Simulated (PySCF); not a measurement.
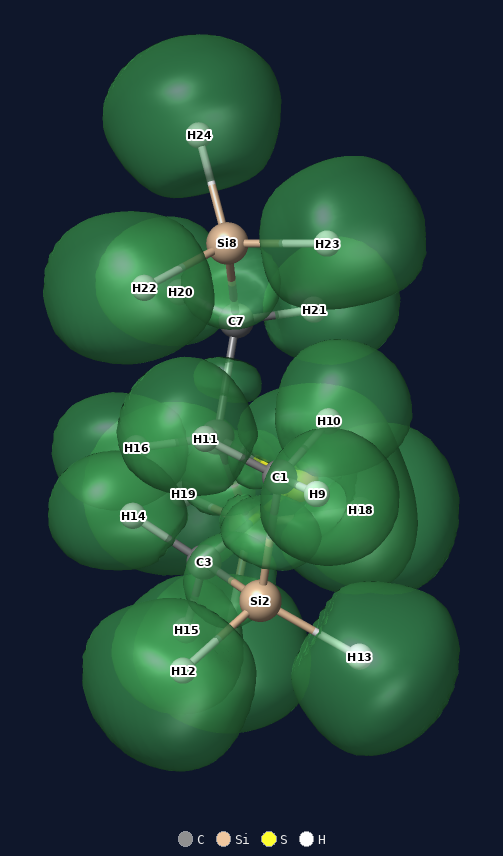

The picture shows: C₄H₁₆SSi₃ (SMILES C[SiH2]CS[C@H]([SiH3])C[SiH3]). Isosurface of the electron localisation function at 0.8 (green), seen at an oblique angle. Only the valence region is drawn (cores and ρ < 0.01 e/Å³ removed).

Geometry: GFN2-xTB.

Computed with PBE0/pcSseg-1, SCF density, gas phase, non-relativistic in PySCF.

Input

```
{"job": {"kind": "nmr", "xc": "PBE0", "basis": "pcSseg-1"}, "charge": 0, "multiplicity": 1}
C      3.104938     1.411033    -0.690989
Si     3.028455    -0.323101     0.070536
C      1.243190    -0.635184     0.669939
S      0.107962    -0.641540    -0.749511
C     -1.521241    -0.651581     0.114371
Si    -2.138925    -2.452176     0.125109
C     -2.446176     0.340086    -0.569851
Si    -1.600367     2.029273    -0.832606
H      4.083717     1.614492    -1.114356
H      2.368303     1.517220    -1.482861
H      2.901669     2.178926     0.051223
H      3.887981    -0.418927     1.260013
H      3.390909    -1.358727    -0.899710
H      0.916762     0.154645     1.345546
H      1.146781    -1.591426     1.181276
H     -1.301921    -0.296825     1.123850
H     -1.133996    -3.279213     0.793360
H     -2.314517    -2.872004    -1.262283
H     -3.405389    -2.508677     0.860074
H     -3.350996     0.441849     0.034034
H     -2.760351    -0.060722    -1.535585
H     -0.738687     2.325215     0.315963
H     -0.824165     2.052368    -2.068482
H     -2.655669     3.044760    -0.898038
```

Command:

```sh
OMP_NUM_THREADS=1 python probes_run.py task.json out
```

Q: Where are the electrons localised?

A: At this value the surface marks out one region between bonded C–C atoms (shared pairs), two regions between bonded C–S atoms (shared pairs), four regions between bonded C–Si atoms (shared pairs), 16 regions around hydrogen nuclei and one lobe on S, pointing away from the bonds (lone pairs, which may merge into one lobe).

Values along some short contacts:
C–C (1.52 Å): the ELF peaks at about 0.95 between the atoms (localised, covalent bonding). C–S (1.82 Å): the ELF peaks at about 0.90 between the atoms: localised, covalent bonding.

Run time: the PBE0/pcSseg-1 NMR shielding run behind this (24 atoms in its input) took 2.1 min on one thread of Arm Neoverse N1, with a peak memory of 1.1 GiB. The host was shared, so the time is rough.
